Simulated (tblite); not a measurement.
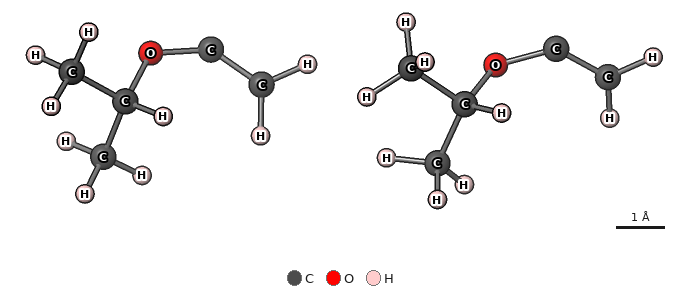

Two geometries of C5H9O (multiplicity 2), drawn at one scale. One is the start of a relaxation, the other its converged end. The picture is a ball-and-stick view, seen at a tilt.

Level of theory: tblite, GFN2-xTB geometry optimisation, gas phase. 

Q: Which of the two is the end point?

A: The left one is the relaxed one. An H atom moves most after the best rigid fit: 1.05 Å. By element the largest moves are H 1.05 Å, C 0.36 Å, O 0.31 Å. Near-neighbour distances that change, for instance: C–O 1.357 → 1.299 Å, C–H 1.129 → 1.087 Å, C–C 1.496 → 1.524 Å, C–H 1.103 → 1.076 Å. Among the angles between lasting bonds that change: C–C–O 127.8° → 140.4°, O–C–C 114.1° → 108.6°, C–C–H 115.5° → 110.5°. Groups turn about C–O by about 70°, C–C by about 55°, C–C by about 25°. Over 105 geometry steps the energy falls by 62.5 kJ/mol.

Time and hardware: the GFN2-xTB geometry optimisation behind this (15 atoms in its input) took 0.35 s (wall time) on one thread of Arm Neoverse V2, with a peak memory of 0.18 GiB. The host was shared, so the time is rough.
